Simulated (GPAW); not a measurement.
# Cl K ELNES/XANES of ScCl (R-3m) from DFT, part 2 of 3

What does one-electron theory with a core hole give for the Cl K edge of ScCl (R-3m)?

GPAW 26.7.0; X-ray absorption from dipole matrix elements to empty bands, plane-wave PAW LDA.

So far. Step 2 (The field without a hole): The mesh shows no gap, so the system is treated as a metal and the core electron is put at the Fermi level (neutral cell). Step 3 (Spectrum without a core hole, ): The time allowed ran out, so this step gives no result.

## Step 5: Spectrum with XCH, Cl atom 3

The holes are 6.0 Å apart. In GPAW the data set carries the hole's charge, so charge=0 means a charged cell and charge=-1 a neutral one. The excited electron is kept in the cell, where it fills the lowest empty states and screens the hole. After the field has converged, empty bands are computed with the density fixed and the dipole matrix elements are summed.

The absorber has 3 Sc at 2.59 Å (pyramidal, site symmetry 3m).

Input file xas.py:

```python
import numpy as np
from ase import Atoms
from ase.parallel import parprint, paropen
from gpaw import GPAW, PW, FermiDirac, Mixer, MixerDif, setup_paths
from gpaw.test import gen
setup_paths.insert(0, '.')
gen('Cl', name='fch1s', xcname='LDA', corehole=(1, 0, 1), write_xml=True)
from gpaw.mpi import world
world.barrier()

atoms = Atoms('Sc6Cl6',
    cell=[[0, 6.01541245, 0],
     [5.2095, 3.00770623, 0],
     [-1.7365, -1.00256874, -8.90333333]],
    scaled_positions=[[0, 0.2137, 0.6411],
     [0.33333333, 0.54703333, 0.6411],
     [0.66666667, 0.88036667, 0.6411],
     [0, 0.7863, 0.3589],
     [0.33333333, 0.11963333, 0.3589],
     [0.66666667, 0.45296667, 0.3589],
     [0, 0.3914, 0.1742],
     [0.33333333, 0.72473333, 0.1742],
     [0.66666667, 0.05806667, 0.1742],
     [0, 0.6086, 0.8258],
     [0.33333333, 0.94193333, 0.8258],
     [0.66666667, 0.27526667, 0.8258]],
    pbc=True)
atoms.calc = calc = GPAW(legacy_gpaw=True, mode=PW(430, force_complex_dtype=True), xc='LDA', setups={6: 'fch1s'},
    kpts={'size': (3, 3, 2), 'gamma': True}, occupations=FermiDirac(0.1),
    charge=-1, mixer=Mixer(0.1, 5, 50), maxiter=150,
    convergence={'density': 0.0001, 'eigenstates': 1e-6}, txt='scf.txt')
energy = atoms.get_potential_energy() + calc.get_reference_energy()
ef = calc.get_fermi_level()
out = dict(energy=energy, fermi=ef, forces=atoms.get_forces().tolist())
parprint(f'all-electron energy {energy:.4f} eV, Fermi level {ef:.4f} eV')
ev = np.array([[calc.get_eigenvalues(k, s) for k in range(len(calc.get_ibz_k_points()))] for s in range(calc.get_number_of_spins())])
out['homo'], out['lumo'], out['counts'] = ev[ev < ef].max(), ev[ev > ef].min(), sorted(set((ev < ef).sum((0, 2)).tolist()))
out['filled'] = (ev[:, 0] < ef).sum(1).tolist()

from ase.units import Ha
from gpaw.xas import dipole_matrix_elements
nb = int(calc.get_number_of_electrons() / 2) + 198
top, nb = nb, nb + 8 + nb // 12
nscf = calc.fixed_density(kpts={'size': (4, 4, 3), 'gamma': True}, nbands=nb,
    convergence={'bands': top, 'eigenstates': 5e-3}, maxiter=60, txt='nscf.txt')
cell = atoms.cell.array
ops = [cell.T @ U.T @ np.linalg.inv(cell.T) for U in nscf.wfs.kd.symmetry.op_scc]
E = np.arange(-6, 34, 0.1)
fwhm = np.interp(E, [4, 25], [0.9, 3.5])
Y, X, zero, highest = 0, 0, 1e9, 1e9
for spin in range(nscf.get_number_of_spins()):
    wfs = nscf.wfs
    mine = wfs.bd.get_slice()  # this rank's bands
    A = dipole_matrix_elements(wfs.setups[6])
    eps = np.zeros((wfs.kd.nibzkpts, nb))
    d = np.zeros((3, A.shape[1], wfs.kd.nibzkpts, nb), complex)
    for kpt in wfs.kpt_u:
        if kpt.s == spin and 6 in kpt.P_ani:
            eps[kpt.k, mine] = kpt.eps_n * Ha
            d[:, :, kpt.k, mine] = (kpt.weight * wfs.nspins / 2) ** 0.5 * np.inner(A, kpt.P_ani[6])
    world.sum(eps)
    world.sum(d)
    T = np.einsum('amkn,bmkn->abkn', d, d.conj()).real
    T = sum(np.einsum('ai,ijkn,bj->abkn', R, T, R) for R in ops) / len(ops)
    empty = eps > ef
    zero, highest = min(zero, eps[empty].min()), min(highest, eps[:, top - 1].min())
    lines = [(eps, T, empty)] if spin == 0 else lines + [(eps, T, empty)]
for eps, T, empty in lines:
    f = np.einsum('aakn->akn', T).reshape(3, -1)
    x = eps.ravel() - zero
    w = np.interp(x, E, fwhm) / 2.35482
    g = np.exp(-0.5 * ((E[:, None] - x) / w) ** 2) / (w * (2 * np.pi) ** 0.5)
    Y = Y + (f * empty.ravel()) @ g.T
    X = X + (f * ~empty.ravel()) @ g.T
out.update(E=E.round(2).tolist(), xas=Y.tolist(), xes=X.tolist(), zero=zero, valid=highest - zero, nk=len(eps), nb=nb)
for i in range(0, len(E), 10):
    parprint(f'{E[i]:7.2f}', *(f'{v:10.3e}' for v in Y[:, i]))
import json
with paropen('out.json', 'w') as f:
    json.dump(out, f)
```

The run is started by

```sh
> OMP_NUM_THREADS=1 mpirun -n 4 gpaw python xas.py
```

Numbers of over 12 decimals in the logs are rounded to 6 here.

The program printed:

```text
Input parameters:
  charge: -1
  convergence: {density: 0.0001,
                eigenstates: 1e-06}
  kpts: {gamma: True,
         size: (3, 3, 2)}
  maxiter: 150
  mixer: {backend: pulay,
          beta: 0.1,
          method: separate,
          nmaxold: 5,
          weight: 50}
  mode: {ecut: 430.0,
         force_complex_dtype: True,
         name: pw}
  occupations: {fixmagmom: False,
                name: fermi-dirac,
                width: 0.1}
  setups: {6: fch1s}

Initialize ...

[... PAW data sets ...]

Reference energy: -196728.478102  # eV

Spin-paired calculation

[... convergence settings ...]
Symmetries present (total): 1
  [... symmetry matrices ...]

18 k-points: 3 x 3 x 2 Monkhorst-Pack grid + [0.000000,0.000000,1/4]
10 k-points in the irreducible part of the Brillouin zone
       k-points in crystal coordinates                weights
   0:     0.00000000    0.00000000    0.00000000          1/18
   1:     0.00000000    0.00000000    0.50000000          1/18
   2:     0.00000000    0.33333333    0.00000000          2/18
   3:     0.00000000    0.33333333    0.50000000          2/18
   4:     0.33333333   -0.33333333    0.00000000          2/18
   5:     0.33333333   -0.33333333    0.50000000          2/18
   6:     0.33333333    0.00000000    0.00000000          2/18
   7:     0.33333333    0.00000000    0.50000000          2/18
   8:     0.33333333    0.33333333    0.00000000          2/18
   9:     0.33333333    0.33333333    0.50000000          2/18

Wave functions: Plane wave expansion
  Cutoff energy: 430.000 eV
  Number of coefficients (min, max): 5632, 5669
  Pulay-stress correction: 0.000000 eV/Ang^3 (de/decut=0.000000)
  Using FFTW library
  Wavefunction extrapolation:
    Improved wavefunction reuse through dual PAW basis

Occupation numbers: Fermi-Dirac:
  width: 0.1000  # eV

Eigensolver
   Davidson(niter=2)

Densities:
  Coarse grid: 30*30*45 grid
  Fine grid: 60*60*90 grid
  Total Charge: 0.000000

Density mixing:
  Method: separate
  Backend: pulay
  Linear mixing parameter: 0.1
  old densities: 5
  Width of damping distribution: 1.1
  Damping of long wavelength oscillations: 50

[... Hamiltonian set-up ...]
Number of atoms: 12
Number of atomic orbitals: 102
Number of bands in calculation: 70
Number of valence electrons: 109
Bands to converge: occupied

... initialized

Initializing position-dependent things.

Density initialized from atomic densities
Creating initial wave functions:
  70 bands from LCAO basis set

         Cl       Cl
              Sc
            Cl
        Sc       Sc
                   Sc

             Sc
       ScCl       Cl

            Cl

Atomic positions and initial magnetic moments

Positions:
   0 Sc    -0.000000    0.000000   -5.707927    ( 0.0000,  0.0000,  0.0000)
   1 Sc     1.736500    3.007706   -5.707927    ( 0.0000,  0.0000,  0.0000)
   2 Sc     3.473000    6.015412   -5.707927    ( 0.0000,  0.0000,  0.0000)
   3 Sc     3.473000    2.005137   -3.195406    ( 0.0000,  0.0000,  0.0000)
   4 Sc    -0.000000    2.005137   -3.195406    ( 0.0000,  0.0000,  0.0000)
   5 Sc     1.736500    5.012844   -3.195406    ( 0.0000,  0.0000,  0.0000)
   6 Cl     1.736500    1.002569   -1.550961    ( 0.0000,  0.0000,  0.0000)
   7 Cl     3.473000    4.010275   -1.550961    ( 0.0000,  0.0000,  0.0000)
   8 Cl     0.000000    4.010275   -1.550961    ( 0.0000,  0.0000,  0.0000)
   9 Cl     1.736500    1.002569   -7.352373    ( 0.0000,  0.0000,  0.0000)
  10 Cl     3.473000    4.010275   -7.352373    ( 0.0000,  0.0000,  0.0000)
  11 Cl     0.000000    4.010275   -7.352373    ( 0.0000,  0.0000,  0.0000)

Unit cell:
           periodic     x           y           z      points  spacing
  1. axis:    yes    0.000000    6.015412    0.000000    30     0.1736
  2. axis:    yes    5.209500    3.007706    0.000000    30     0.1704
  3. axis:    yes   -1.736500   -1.002569   -8.903333    45     0.1979

  Lengths:   6.015412   6.015412   9.126331
  Angles:  102.691944  96.306929  60.000000

Effective grid spacing dv^(1/3) = 0.1903

iter:   1   -76.368091
iter:   2   -72.541096   +0.12  -1.25
iter:   3   -72.477886   -0.24  -1.41
iter:   4   -72.269135   -0.44  -1.47
iter:   5   -72.208245   -0.58  -1.60
iter:   6   -72.099905   -1.13  -1.73
iter:   7   -72.119843   -1.46  -1.86
iter:   8   -72.184168   -1.51  -1.89
iter:   9   -72.162768   -1.98  -2.06
iter:  10   -72.141788c  -1.70  -2.28
iter:  11   -72.137223c  -2.43  -2.65
iter:  12   -72.138041c  -2.62  -2.80
iter:  13   -72.137688c  -2.91  -2.93
iter:  14   -72.138939c  -3.03  -3.27
iter:  15   -72.138719c  -3.39  -3.21
iter:  16   -72.139020c  -3.60  -3.45
[...]
iter:  20   -72.139491c  -4.35  -3.85
iter:  21   -72.139487c  -4.63  -3.93
iter:  22   -72.139501c  -4.87  -3.98
iter:  23   -72.139540c  -4.83  -4.14c
iter:  24   -72.139529c  -5.23  -4.27c
iter:  25   -72.139538c  -5.43  -4.44c
iter:  26   -72.139548c  -5.62  -4.48c
iter:  27   -72.139554c  -5.79  -4.65c
iter:  28   -72.139542c  -6.03c -4.77c

Converged after 28 iterations.

Dipole moment: (-0.052750, -0.030454, 0.868812) |e|*Ang

Energy contributions relative to reference atoms: (reference = -196728.478102)

Kinetic:        +31.120964
Potential:      -35.932913
External:        +0.000000
XC:             -68.261631
Entropy (-ST):   -0.498216
Local:           +1.183146
SIC:             +0.000000
--------------------------
Free energy:    -72.388650
Extrapolated:   -72.139542

Showing only first 2 kpts
 Kpt  Band  Eigenvalues  Occupancy
  0    52      5.14457    1.43999
  0    53      5.16144    1.36950
  0    54      5.16297    1.36291
  0    55      5.23192    1.03544

  1    52      5.14329    1.44515
  1    53      5.14481    1.43901
  1    54      5.16152    1.36918
[...]
Fermi level: 5.23901

No gap
No difference between direct/indirect transitions

Forces in eV/Ang:
  0 Sc   -0.00447   -0.00258    0.04864
  1 Sc    0.00011    0.00570    0.02997
  2 Sc    0.00500   -0.00275    0.02997
  3 Sc    0.77500    0.44745   -0.71406
  4 Sc   -0.77602    0.44767   -0.71368
  5 Sc   -0.00032   -0.89590   -0.71368
  6 Cl    0.00021    0.00012    1.48635
  7 Cl    0.00013    0.00007   -0.17612
  8 Cl    0.00012    0.00008   -0.17612
  9 Cl   -0.01368   -0.00790    0.31447
 10 Cl    0.01393   -0.00844    0.29043
 11 Cl   -0.00034    0.01628    0.29043
Scalar-relativistic atomic LDA calculation for Cl (Chlorine, Z=17)
Core hole in 1s state (1s occupation: 1.0)
450 radial gridpoints.
|------------------------------------------------|
|------------------------------------------------|
[... the atom generator's iteration count ...]

Energy contributions:
-------------------------
Kinetic:     +356.732518
XC:           -22.239746
Potential:   -690.338691
-------------------------
Total:       -355.845919

state      eigenvalue         ekin         rmax
-----------------------------------------------
1s^1.0 :  -107.726002   141.772241        0.059
2s^2.0 :   -10.972790    23.767707        0.349
2p^6.0 :    -8.968435    23.615349        0.282
3s^2.0 :    -1.303438     4.240034        1.185
3p^5.0 :    -0.820961     3.450540        1.257
-----------------------------------------------
(units: Bohr and Hartree)

Generating PAW setup
Kinetic energy of the core from tauc = 331.998599
Cutoffs:
rc(s)=1.500
rc(p)=1.500
rc(d)=1.500
rc(vbar)=1.350
rc(comp)=1.500
rc(nct)=1.500

Kinetic energy of the core states: 330.999752
Charge: 1.0
Core electrons: 9.0
Valence electrons: 7.0
Pseudo-core charge: 0.090694
Shape function alpha=4.444
Pseudo-electron charge 7.494753
state    eigenvalue         norm
--------------------------------
3s(2) :    -1.303438     1.198160
*s    :    -0.303438
3p(5) :    -0.820961     1.001548
*p    :     0.179039
*d    :     0.000000
--------------------------------

Diagonalizing with gridspacing h=0.050

state   all-electron     PAW
-------------------------------
3s:      -1.303438    -1.304343
3p:      -0.820961    -0.822054
*d:                   -0.151956
*f:                   -0.015229
-------------------------------
all-electron energy -196800.6176 eV, Fermi level 5.2390 eV
[...]
31.00  2.185e-06  2.187e-06  2.295e-06
  32.00  2.282e-06  2.282e-06  2.135e-06
  33.00  2.273e-06  2.271e-06  1.903e-06
```

The job ended after 4.9 min (4 MPI ranks of Intel Xeon Platinum 8488C (Sapphire Rapids), shared host; peak memory 0.59 GiB; 19 min of CPU time).

The Cl K spectrum, Cl atom 3, excited-electron core hole (neutral cell) (energy from the lowest empty level; intensity scaled to a mean of 1 over the first 20 eV; polarised curves are means over the symmetry-equivalent atoms):

| E (eV) | isotropic | ε ⊥ c | ε ∥ c |
| --- | --- | --- | --- |
| -2.0 | 0.00 | 0.00 | 0.00 |
| -0.5 | 0.02 | 0.02 | 0.01 |
| 1.0 | 0.48 | 0.55 | 0.35 |
| 2.5 | 1.16 | 1.04 | 1.40 |
| 4.0 | 0.58 | 0.49 | 0.76 |
| 5.5 | 0.98 | 0.93 | 1.10 |
| 7.0 | 1.91 | 1.92 | 1.90 |
| 8.5 | 1.49 | 1.73 | 1.01 |
| 10.0 | 0.69 | 0.71 | 0.65 |
| 11.5 | 0.55 | 0.53 | 0.58 |
| 13.0 | 0.68 | 0.66 | 0.71 |
| 14.5 | 0.81 | 0.80 | 0.81 |
| 16.0 | 1.02 | 0.92 | 1.22 |
| 17.5 | 1.27 | 1.16 | 1.50 |
| 19.0 | 1.29 | 1.37 | 1.14 |
| 20.5 | 1.08 | 1.17 | 0.89 |
| 22.0 | 0.93 | 0.95 | 0.88 |
| 23.5 | 0.89 | 0.89 | 0.89 |
| 25.0 | 0.92 | 0.89 | 0.97 |
| 26.5 | 0.98 | 0.91 | 1.12 |
| 28.0 | 1.09 | 0.99 | 1.29 |
| 29.5 | 1.21 | 1.12 | 1.37 |
| 31.0 | 1.28 | 1.26 | 1.32 |

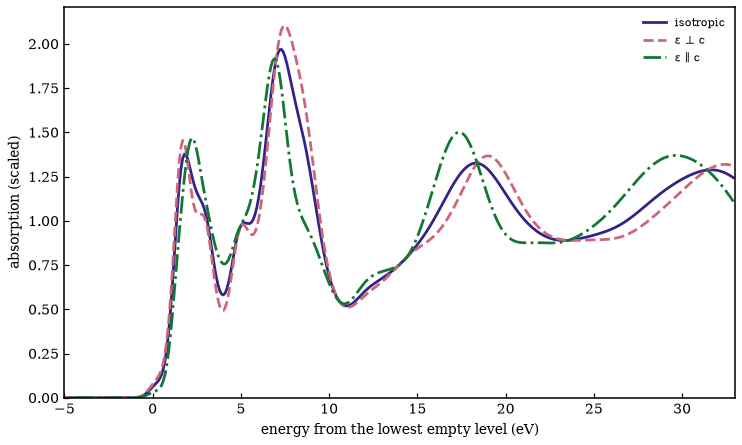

The Cl K edge, Cl atom 3, excited-electron core hole (neutral cell): main maxima at 1.8, 7.3 and 18.3 eV.

Main maxima below 24 eV (height): 1.8 eV (1.38), 7.3 eV (1.97) and 18.3 eV (1.33). A K edge sees empty p states; the first features are Cl p mixed into the empty d states of the Sc neighbours, and the broad ones above probably into the cations' higher empty bands.

The total-energy difference is 2825.93 eV. One term is added: -17.80 eV, since the hole is spin-paired here and a spin-polarised one costs that much less in the free atom (computed apart). The photon energy is then 2808.13 eV. The functional leaves an error in such absolute values: in the free atom LDA prices this hole 9.7 eV below PBE (computed apart), and PBE is itself good to a few eV.

## Step 6: Excitation energy, Cl atom 3

With the excited electron kept in the cell the system stays neutral, and the energy difference is an excitation energy by itself. In a small cell that electron takes up a good share of the lowest empty band, or all of one, which shifts the value from the true onset. Here the hole and the electron are spin-polarised, as in the real final state.

Changed against the first core-hole run: core hole from spin-paired to spin-polarised.

Input file scf.py:

```python
import numpy as np
from ase import Atoms
from ase.parallel import parprint, paropen
from gpaw import GPAW, PW, FermiDirac, Mixer, MixerDif, setup_paths
from gpaw.test import gen
setup_paths.insert(0, '.')
gen('Cl', name='fch1s', xcname='LDA', corehole=(1, 0, 1), write_xml=True)
from gpaw.mpi import world
world.barrier()

atoms = Atoms('Sc6Cl6',
    cell=[[0, 6.01541245, 0],
     [5.2095, 3.00770623, 0],
     [-1.7365, -1.00256874, -8.90333333]],
    scaled_positions=[[0, 0.2137, 0.6411],
     [0.33333333, 0.54703333, 0.6411],
     [0.66666667, 0.88036667, 0.6411],
     [0, 0.7863, 0.3589],
     [0.33333333, 0.11963333, 0.3589],
     [0.66666667, 0.45296667, 0.3589],
     [0, 0.3914, 0.1742],
     [0.33333333, 0.72473333, 0.1742],
     [0.66666667, 0.05806667, 0.1742],
     [0, 0.6086, 0.8258],
     [0.33333333, 0.94193333, 0.8258],
     [0.66666667, 0.27526667, 0.8258]],
    magmoms=[0.0, 0.0, 0.0, 0.0, 0.0, 0.0, 1.0, 0.0, 0.0, 0.0, 0.0, 0.0],
    pbc=True)
atoms.calc = calc = GPAW(legacy_gpaw=True, mode=PW(430, force_complex_dtype=True), xc='LDA', setups={6: 'fch1s'},
    kpts={'size': (3, 3, 2), 'gamma': True}, occupations=FermiDirac(0.1),
    charge=-1, mixer=MixerDif(0.1, 5, 50), maxiter=150,
    convergence={'density': 0.0001, 'eigenstates': 1e-6}, txt='scf.txt')
energy = atoms.get_potential_energy() + calc.get_reference_energy()
ef = calc.get_fermi_level()
out = dict(energy=energy, fermi=ef, forces=atoms.get_forces().tolist(), magmoms=atoms.get_magnetic_moments().tolist())
parprint(f'all-electron energy {energy:.4f} eV, Fermi level {ef:.4f} eV')
ev = np.array([[calc.get_eigenvalues(k, s) for k in range(len(calc.get_ibz_k_points()))] for s in range(calc.get_number_of_spins())])
out['homo'], out['lumo'], out['counts'] = ev[ev < ef].max(), ev[ev > ef].min(), sorted(set((ev < ef).sum((0, 2)).tolist()))
out['filled'] = (ev[:, 0] < ef).sum(1).tolist()
import json
with paropen('out.json', 'w') as f:
    json.dump(out, f)
```

The run is started by

```sh
> OMP_NUM_THREADS=1 mpirun -n 4 gpaw python scf.py
```

The program printed:

```text
Input parameters:
  charge: -1
  convergence: {density: 0.0001,
                eigenstates: 1e-06}
  kpts: {gamma: True,
         size: (3, 3, 2)}
  maxiter: 150
  mixer: {backend: pulay,
          beta: 0.1,
          method: difference,
          nmaxold: 5,
          weight: 50}
  mode: {ecut: 430.0,
         force_complex_dtype: True,
         name: pw}
  occupations: {fixmagmom: False,
[...]
3s(2) :    -1.303438     1.198160
*s    :    -0.303438
3p(5) :    -0.820961     1.001548
*p    :     0.179039
*d    :     0.000000
--------------------------------

Diagonalizing with gridspacing h=0.050

state   all-electron     PAW
-------------------------------
3s:      -1.303438    -1.304343
3p:      -0.820961    -0.822054
*d:                   -0.151956
*f:                   -0.015229
-------------------------------
all-electron energy -196818.4152 eV, Fermi level 5.2393 eV
[key lines of the parts left out:]
Converged after 28 iterations.
Dipole moment: (-0.052689, -0.030419, 0.868976) |e|*Ang
Free energy:    -90.186150
Fermi level: 5.23929
```

Run time: 74 s. Hardware: 4 MPI ranks; peak memory 0.32 GiB.

The total-energy difference is 2808.13 eV. The functional leaves an error in such absolute values: in the free atom LDA prices this hole 9.7 eV below PBE (computed apart), and PBE is itself good to a few eV.

## Step 7: Reference energy of the cell

The cell and mesh change for the next run, so it gets a reference energy of its own.

Input file scf.py:

```python
import numpy as np
from ase import Atoms
from ase.parallel import parprint, paropen
from gpaw import GPAW, PW, FermiDirac, Mixer, MixerDif, setup_paths
from gpaw.test import gen
setup_paths.insert(0, '.')
gen('Cl', name='nch1s', xcname='LDA', corehole=(1, 0, 0), write_xml=True)
from gpaw.mpi import world
world.barrier()

atoms = Atoms('Sc2Cl2',
    cell=[[-1.7365, 3.00770623, 0],
     [1.7365, 3.00770623, 0],
     [-1.7365, -1.00256874, -8.90333333]],
    scaled_positions=[[0.7863, 0.4274, 0.6411],
     [0.2137, 0.5726, 0.3589],
     [0.6086, 0.7828, 0.1742],
     [0.3914, 0.2172, 0.8258]],
    pbc=True)
atoms.calc = calc = GPAW(legacy_gpaw=True, mode=PW(430, force_complex_dtype=True), xc='LDA', setups={2: 'nch1s'},
    kpts={'size': (6, 6, 6), 'gamma': True}, occupations=FermiDirac(0.1),
    charge=0, mixer=Mixer(0.1, 5, 50), maxiter=150,
    convergence={'density': 0.0001, 'eigenstates': 1e-6}, txt='scf.txt')
energy = atoms.get_potential_energy() + calc.get_reference_energy()
ef = calc.get_fermi_level()
out = dict(energy=energy, fermi=ef, forces=atoms.get_forces().tolist())
parprint(f'all-electron energy {energy:.4f} eV, Fermi level {ef:.4f} eV')
ev = np.array([[calc.get_eigenvalues(k, s) for k in range(len(calc.get_ibz_k_points()))] for s in range(calc.get_number_of_spins())])
out['homo'], out['lumo'], out['counts'] = ev[ev < ef].max(), ev[ev > ef].min(), sorted(set((ev < ef).sum((0, 2)).tolist()))
out['filled'] = (ev[:, 0] < ef).sum(1).tolist()
import json
with paropen('out.json', 'w') as f:
    json.dump(out, f)
```

The program printed:

```text
Input parameters:
  convergence: {density: 0.0001,
                eigenstates: 1e-06}
  kpts: {gamma: True,
         size: (6, 6, 6)}
  maxiter: 150
  mixer: {backend: pulay,
          beta: 0.1,
          method: separate,
          nmaxold: 5,
          weight: 50}
  mode: {ecut: 430.0,
         force_complex_dtype: True,
         name: pw}
  occupations: {fixmagmom: False,
                name: fermi-dirac,
[...]
<dir> UserWarning: Initial realspace grid (18,18,45) inconsistent with symmetries.
  warnings.warn(
<dir> UserWarning: Using symmetrized grid: (45,45,45).

  warnings.warn('Using symmetrized grid: ({},{},{}).\n'.format(*N_c))
<dir> UserWarning: Initial realspace grid (18,18,45) inconsistent with symmetries.
  warnings.warn(
<dir> UserWarning: Using symmetrized grid: (45,45,45).

  warnings.warn('Using symmetrized grid: ({},{},{}).\n'.format(*N_c))
all-electron energy -66542.1782 eV, Fermi level 4.8735 eV
[key lines of the parts left out:]
Converged after 20 iterations.
Dipole moment: (0.000000, -0.000000, 0.000000) |e|*Ang
Free energy:    -20.758645
Fermi level: 4.87352
```

Wall time 80 s (4 MPI ranks); peak memory 0.33 GiB.

(Part 2 of 3 ends here.)

[Banner, clock and machine lines of the logs are left out without a mark of their own.]

[Logs are printed without paths, hosts, clocks, repeated set-up lines and the standing remarks that a program may print on its own settings, such as how far it seeks lower states.]

[Hosts, paths, dates, database ids (printed as entryN), source tags and the programs' standing remarks are cut or masked in the printed files.]

[Lists of maxima count a maximum above −3 eV only where it reaches 4 % of the highest in the window and stands out from its surroundings by 2 % of it (1.5 % where it reaches 55 %); shoulders and weaker maxima are passed over, and of the rest the first, up to two pre-edge ones and the few strongest are named.]
